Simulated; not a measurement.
**Cu2H3: what a guessed cell relaxes into**

Aim: relax a trial structure of Cu2H3 and see where it ends.

Method: DFT PBE, scalar-relativistic, plane waves, PAW.

## 1. The starting structure

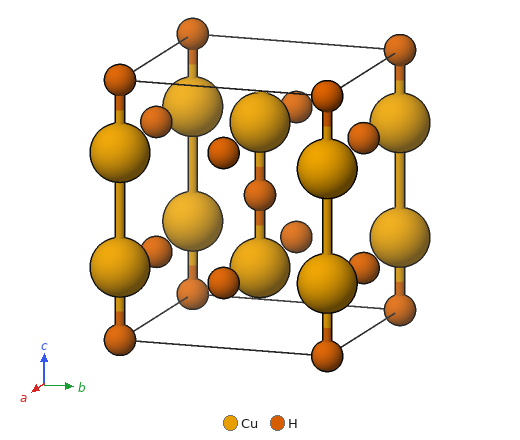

Start, viewed slightly off an axis; copper amber, hydrogen orange. Atoms on the faces are drawn again on the opposite ones. The cell drawn here is the conventional one.

Structure file:

```
Cu H
1.0
    -2.01927    2.01927    2.45062
     2.01927   -2.01927    2.45062
     2.01927    2.01927   -2.45062
Cu H
2 3
Direct
  0.72044 0.72044 0.00000
  0.27956 0.27956 0.00000
  0.00000 0.00000 0.00000
  0.25000 0.75000 0.50000
  0.75000 0.25000 0.50000
```

The cell is invented: random cell by space group and Wyckoff sites (I4/mmm, No. 139). Lengths come from tabulated atomic sizes and are only a guess.

## 2. A first look at the guess

The input, input.yaml:

```yaml
crystal:
  lattice:
    - [-2.01926714, 2.01926714, 2.45062259]
    - [2.01926714, -2.01926714, 2.45062259]
    - [2.01926714, 2.01926714, -2.45062259]
  atoms:
    - { symbol: Cu, position: [0.72044361, 0.72044361, 0.0] }
    - { symbol: Cu, position: [0.27955639, 0.27955639, 0.0] }
    - { symbol: H, position: [0.0, 0.0, 0.0] }
    - { symbol: H, position: [0.25, 0.75, 0.5] }
    - { symbol: H, position: [0.75, 0.25, 0.5] }
basis:
  ecutwfc: 420
kpoints:
  mp_grid: { grid: [6, 6, 6] }
hamiltonian:
  xc: pbe
scf:
  occupations: { method: gaussian, width: 0.1 }
  lower_state_search: "off"
output:
  forces: true
  stress: true
  eigenvalues: true
```

Launch:

```
> dft run input.yaml --threads 1 --pin off --max-ram 2560MiB --backend cpu --events-out ev --progress --plain --runs-dir out
```

Standard output, shortened:

```text
Warning: RAYON_NUM_THREADS=1 ignored (pool sized by the plan → 1); use --threads N
[...]
Pseudopotentials: kind: paw
Pseudopotential: Cu, paw, valence charge 19, recommended cutoff 420 eV (normal), Cu.paw
Pseudopotential: H, paw, valence charge 1, recommended cutoff 420 eV (normal), H.paw
Functional definition: PBE
[...]
Crystal: 5 atoms, lattice volume = 39.969 Å³
Basis set: ecut = 420 eV, 781 PW (Γ), exchange–correlation on 54×54×54 points (8 copies of the dense FFT grid, shifted against one another)
Bands: 26, of which v1, the nominal top of the filled ones, is band 21 counted from 1 (20 counted from 0)
Symmetry: 16 space group operations
Space group: I4/mmm (ITA 139), of the structure as read, at distance tolerance 3.4e-5 Å
[...]
SCF converged after 8 iterations
Free energy (F): -13294.072908 eV
[...]
E sigma→0 (E₀):  -13294.067682 eV
Entropy (-TS):   -0.010452 eV (-2.090 meV/atom)
Fermi energy:    9.889971 eV
[...]
--- Forces (eV/Å), atoms counted from 1 ---
  atom   1  Cu     0.00000000    -0.00000000    -0.32181583
  atom   2  Cu    -0.00000000    -0.00000000     0.32181583
  atom   3  H     -0.00000000    -0.00000000     0.00000000
  atom   4  H     -0.00000000    -0.00000000     0.00000000
  atom   5  H      0.00000000    -0.00000000     0.00000000
[...]
--- Stress (GPa, compression-positive) ---
      -17.254988       0.000000       0.000000
        0.000000     -17.254988      -0.000000
        0.000000       0.000000      61.465510
  P = ⅓ Tr σ = 8.9852 GPa (89.852 kbar)
--- Band table (eV; the first three rows and the last of 30) ---
[... band rows left out ...]
[...]
```

It took 3.7 s on 1 thread of Intel Xeon at 2.50GHz (Skylake/Cascade Lake), shared host; peak memory 0.33 GiB.

Read-out: pressure 9.0 GPa, largest force 0.32 eV/Å, gap on this mesh none (metal). A guess like this is first relaxed loosely on the coarse mesh.

(Continued in part 2 of 3.)
